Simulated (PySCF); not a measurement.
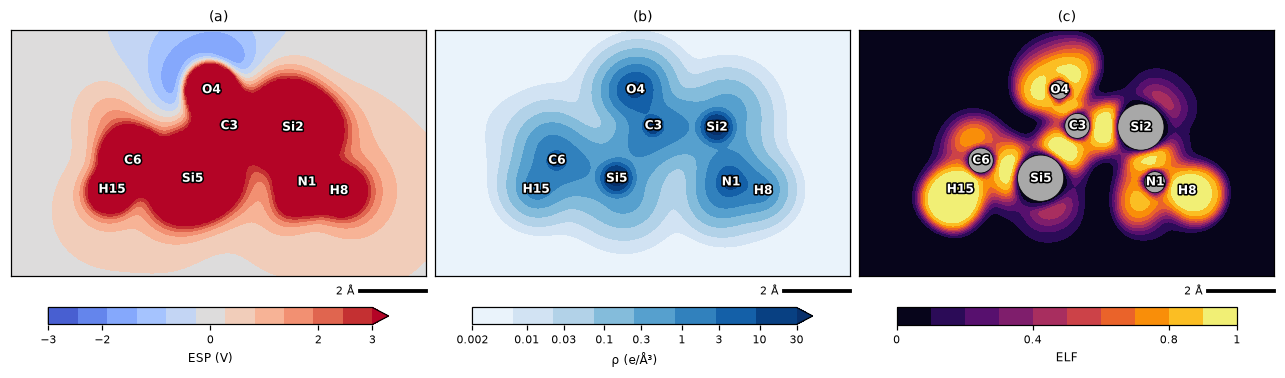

Figure. C$_{2}$H$_{11}$NOSi$_{3}$ (SMILES N[SiH2]C(=O)[SiH2]C[SiH3]). (a) electrostatic potential; (b) total electron density; (c) electron localisation function on the plane of atoms Si2, C3 and O4. Grey discs cover the atomic cores in the ELF map.

Geometry: GFN2-xTB.

Level of theory: B3LYP/def2-SVPD, SCF density, gas phase in PySCF.

| atom | x (Å) | y (Å) | z (Å) |
| --- | --- | --- | --- |
| N | -3.0577 | 0.7142 | -1.0683 |
| Si | -2.5314 | 0.5119 | 0.5566 |
| C | -0.7307 | -0.1571 | 0.4243 |
| O | -0.1366 | -0.3885 | 1.4636 |
| Si | 0.1862 | -0.4638 | -1.2475 |
| C | 1.9581 | -1.0057 | -0.8714 |
| Si | 3.0304 | 0.2961 | 0.0136 |
| H | -3.9609 | 1.1233 | -1.2439 |
| H | -2.8603 | 0.0065 | -1.7565 |
| H | -2.5188 | 1.8450 | 1.1535 |
| H | -3.2899 | -0.4250 | 1.3968 |
| H | 0.1231 | 0.7748 | -2.0264 |
| H | -0.5691 | -1.5142 | -1.9548 |
| H | 1.9236 | -1.8969 | -0.2440 |
| H | 2.4450 | -1.3033 | -1.8004 |
| H | 4.3972 | -0.2277 | 0.1319 |
| H | 2.5051 | 0.6035 | 1.3380 |
| H | 3.0779 | 1.5133 | -0.8062 |

### Interpret the plot.

- The plane passes through N, Si, C, O and H nuclei.
- C–O (1.22 Å): the density is about 3.2 e/Å³ at the midpoint; the ELF peaks at about 0.85 between the atoms (a multiple bond).
- Si–N (1.72 Å): ρ at the midpoint is about 1.1 e/Å³; the ELF peaks at about 0.90 between the atoms: a polar covalent bond.
- C–Si (1.89 Å): ρ is about 0.92 e/Å³ halfway; the ELF peaks at about 0.95 between the atoms (a shared electron pair).
- N–H (1.01 Å): the density is about 2.8 e/Å³ at the midpoint; the ELF climbs to about 1 towards the hydrogen, as it does in any bond to H; an ordinary covalent bond to hydrogen.
- C–Si (1.93 Å): ρ at the midpoint is about 0.91 e/Å³; the ELF peaks at about 1 between the atoms, as expected for localised, covalent bonding.
- The ELF also peaks beside O4, away from the bonds: lone-pair regions.
- Outside the dense part of the molecule the potential is most negative (−1.8 V) near O4.

Cost: the TDDFT B3LYP/def2-SVPD run behind this (18 atoms in its input) needed 63 s (wall time) on one thread of Arm Neoverse V2, with a peak memory of 0.95 GiB. The host was shared, so the time is rough.
